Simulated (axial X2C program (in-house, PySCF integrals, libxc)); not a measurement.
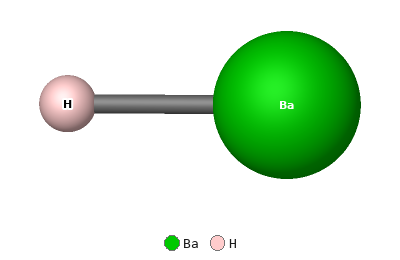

Fig. 1: The molecule at the reference distance of 2.311 Å.

**Relativistic diatomic calculation, with input and output: BaH⁻**

BaH⁻, single determinant with Ω = 0. Computed at this level: PBE0, two-component X2C with atomic mean-field Coulomb and Gaunt terms, Ba dyall-acv3z, H dyall-av3z (cores contracted) (axial X2C program (in-house, PySCF integrals, libxc)).

## Input file
```
{"zs": [56, 1], "q": -1, "bas": ["dyall-acv3z", "dyall-av3z"], "levels": ["PBE0", "HF", "LDA"], "cc": true, "r0": 2.28, "thr": -2.0, "nmax": 90, "npts": 10, "nst": 2, "ntry": 6}
```

The line is the task of a batch: nuclear charges, charge, bases, the levels to run, a first guess of the distance and further settings. This report covers PBE0 with spin-orbit coupling. The log is that of the reference distance 2.311 Å.

Hardware: 1 thread of Intel Xeon (Sapphire Rapids), 192 GiB of memory available, shared host.

The run was one of a batch that the task file lists, launched with:
```bash
python <driver script> task.json out
```

## The program's output
```
two-component X2C + atomic mean field  PBE0
basis functions 187  fitting functions 946  grid points 5065
iter        total energy     max residual
   1      -8131.101905436     4.75e+00
   2      -8131.662458816     5.58e-01
   3      -8131.729818385     1.94e-01
   4      -8131.733199802     1.79e-02
   5      -8131.733272710     3.25e-03
   6      -8131.733289738     3.12e-03
   7      -8131.733293155     8.28e-04
   8      -8131.733293776     4.24e-04
   9      -8131.733293993     1.80e-04
  10      -8131.733294077     8.71e-05
  11      -8131.733294108     3.06e-05
  12      -8131.733294114     1.53e-05
converged
one-electron -11127.72081588  Coulomb 3188.50963787  exact exchange -49.31156885  xc functional -150.77202325  nuclear repulsion 12.82298737  atomic mean-field constant -5.26151138
```

## The points of the curve

| R (Å) | E (hartree) | dipole (D; origin at the first atom, positive when the second is positive) | highest filled (eV) | lowest empty (eV) |
| --- | --- | --- | --- | --- |
| 2.172 | −8131.731811 | 1.98 | 0.29 | 1.35 |
| 2.242 | −8131.732962 | 1.73 | 0.28 | 1.36 |
| 2.311 | −8131.733294 | 1.45 | 0.26 | 1.36 |
| 2.392 | −8131.732853 | 1.08 | 0.24 | 1.37 |
| 2.473 | −8131.731708 | 0.69 | 0.22 | 1.38 |

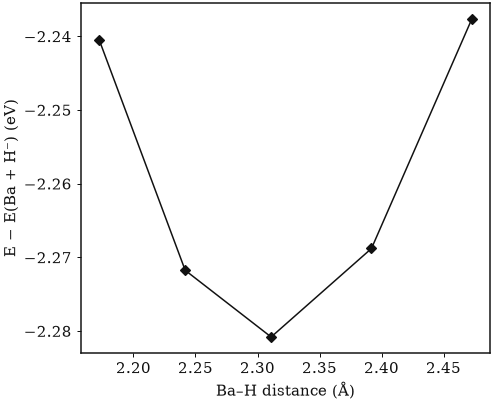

Fig. 2: Energy at 5 bond lengths, for one set of occupations held fixed; the line joins the points. A polynomial of degree 3 through 5 points gives rₑ = 2.309 Å, ωₑ = 1011 cm⁻¹ and Bₑ = 3.161 cm⁻¹. The minimum lies 2.28 eV below Ba + H⁻, each computed as one determinant at the same level.

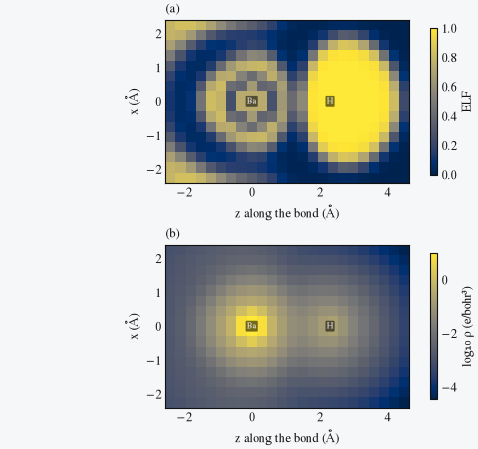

Fig. 3: (a) electron localisation function; (b) electron density on a logarithmic scale, in a plane that holds the axis, at 2.31 Å, on points 0.3 Å apart (one half computed, the other mirrored); the structure near the nuclei is finer than these points.

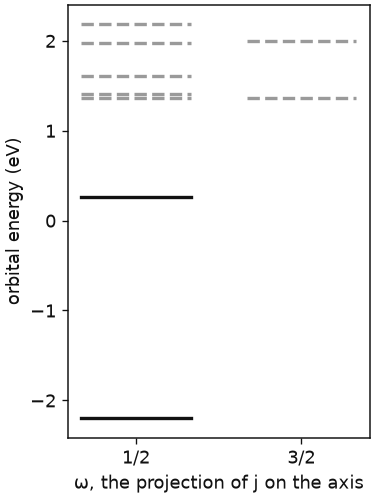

Fig. 4: Orbital energies near the frontier at 2.31 Å, filled (solid) and empty (dashed); the Kramers partners at −ω are degenerate and not drawn. The highest filled spinor (1/2; 63 % Ba s, 18 % Ba p) lies at 0.26 eV, the lowest empty one (1/2; 100 % Ba p) at 1.36 eV. A filled level above zero is held only by the finite basis .

## Results in brief

| quantity | value |
| --- | --- |
| outcome | converged; a filled level lies above zero |
| bond length rₑ | 2.309 Å |
| ωₑ | 1011 cm⁻¹ |
| energy at the minimum | −8131.73329 hartree |
| depth below the fragments | 2.28 eV |
| wall time | 9.4 s |
| peak memory | 0.71 GiB |

## Notes

The highest filled level (PBE0, up to 0.29 eV) lies above zero. That is common for anions, where the functional's self-interaction leaves the outer electrons unbound; only the finite basis holds them, so such levels depend on it. Limits: 5 of the 10 points asked for were kept.
